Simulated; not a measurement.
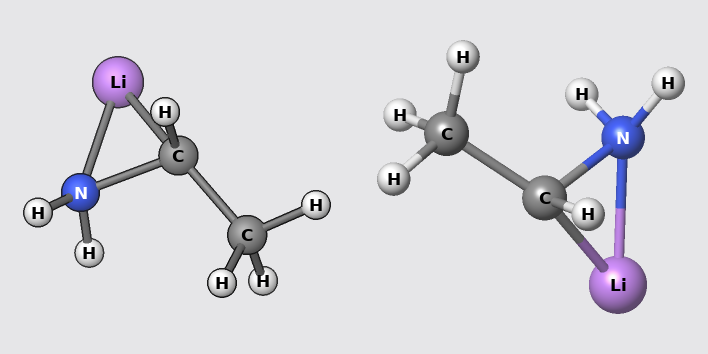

Both panels show the same species.

Question: Give the formula.

Answer: C2H6LiN, 10 atoms: 2 carbon, 6 hydrogen, 1 lithium and 1 nitrogen.

Question: How many bonds of each kind are drawn?

Answer: 4 C–H, 2 N–H, 1 C–Li, 1 C–C, 1 Li–N, 1 C–N. Sticks follow a distance rule.

Question: What is the point group of this geometry?

Answer: C1.

Question: How many sets of symmetry-equivalent atoms are there?

Answer: 10: 1 Li, 1 C, 1 C, 1 N, 1 H, 1 H, 1 H, 1 H, 1 H, 1 H.

The parts below concern this one geometry. Atoms keep their numbers from picture to picture. The geometry was computed by an optimisation with PBE0-D4/def2-TZVP. No frequency run is at hand to confirm it as a minimum.

**Shape**

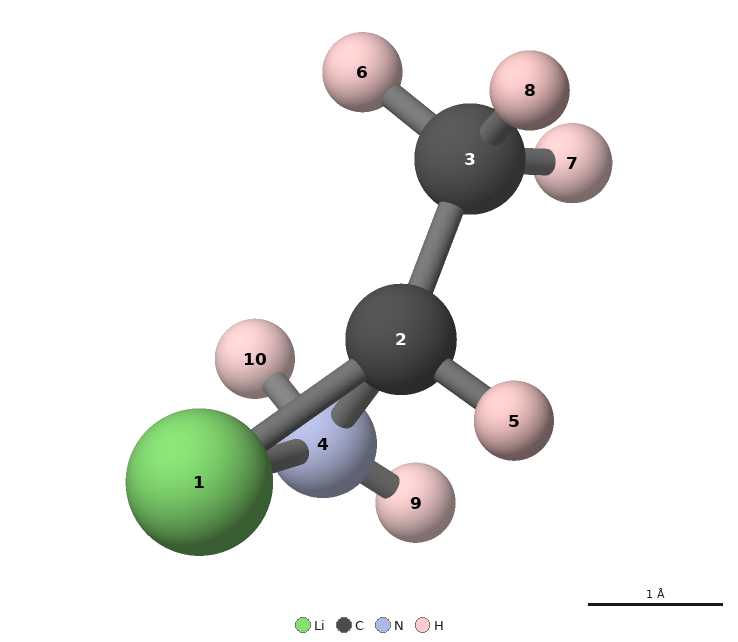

No frequency run is at hand to confirm it as a minimum.

Give these bond angles: Li1–C2–C3, Li1–C2–N4, Li1–C2–H5, Li1–N4–H9, Li1–N4–H10, C2–C3–H6, C2–C3–H7, C2–C3–H8, C2–N4–H10, C3–C2–N4, C3–C2–H5, N4–C2–H5.

```json
{"angle": "Li1–C2–C3", "degrees": "147.4"}
{"angle": "Li1–C2–N4", "degrees": "65.9"}
{"angle": "Li1–C2–H5", "degrees": "102.7"}
{"angle": "Li1–N4–H9", "degrees": "141.0"}
{"angle": "Li1–N4–H10", "degrees": "110.9"}
{"angle": "C2–C3–H6", "degrees": "111.8"}
{"angle": "C2–C3–H7", "degrees": "114.4"}
{"angle": "C2–C3–H8", "degrees": "110.2"}
{"angle": "C2–N4–H10", "degrees": "108.7"}
{"angle": "C3–C2–N4", "degrees": "112.7"}
{"angle": "C3–C2–H5", "degrees": "108.8"}
{"angle": "N4–C2–H5", "degrees": "104.8"}
```

**Dipole moment**

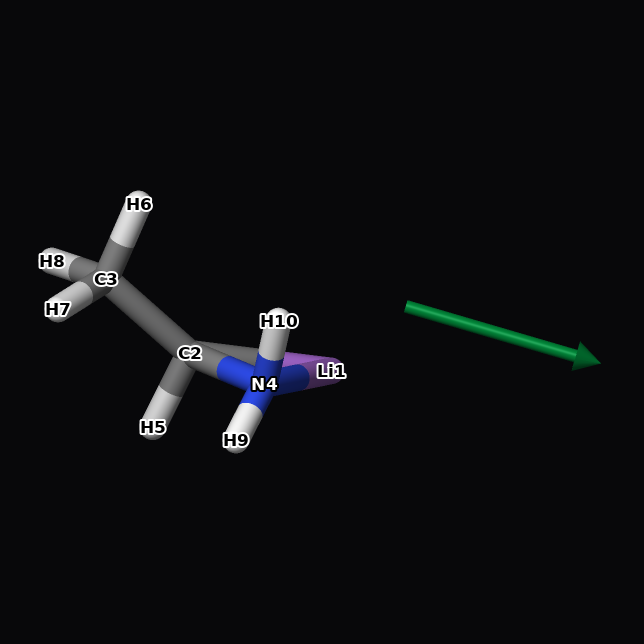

The arrow beside the molecule shows the direction of the dipole moment, from the negative to the positive end (its length means nothing). No frequency run is at hand to confirm it as a minimum. Method: RKS PBE0-D4/def2-TZVP.

Question: Estimate the dipole moment.

Answer: 4.00 D; it points from the side of H8 to the side of Li1 (the outermost atoms at the two ends).

**Electronic properties**

No frequency run is at hand to confirm it as a minimum. Level of theory: RKS PBE0-D4/def2-TZVPP.

Question: What is the LUMO energy (Kohn–Sham orbital)?

Answer: −0.64 eV.

Question: Give the dispersion correction at this level.

Answer: −11.7 kJ/mol.

Question: What is the HOMO energy (Kohn–Sham orbital)?

Answer: −4.10 eV.

**Charges**

The questions are on Mulliken charges. No frequency run is at hand to confirm it as a minimum. Level of theory: RKS PBE0-D4/def2-TZVP.

Question: Which atom carries the highest charge (most positive or least negative)?

Answer: Li1 (0.70 e).

Question: And the lowest?

Answer: N4 (−0.59 e).

Give the Mulliken charges atom by atom.

```csv
atom,value (e)
Li1,0.70
C2,−0.57
C3,−0.35
N4,−0.59
H5,0.10
H6,0.09
H7,0.07
H8,0.11
H9,0.21
H10,0.23
```

Mulliken values depend strongly on the basis set and can even reverse the polarity of a bond.

Wall times with 10 atoms in the input: PBE0-D4/def2-TZVPP, 2.9 s; PBE0-D4/def2-TZVP, 28 s. They ran on 2 threads of Arm Neoverse V1. Launch command: `dft run in.yaml --threads 2 --pin off --events-out ev --progress --plain --max-ram 4352MiB`. The times give a sense of scale, and aren't a controlled comparison. The hosts were shared, so the times are rough. The program was a development build.
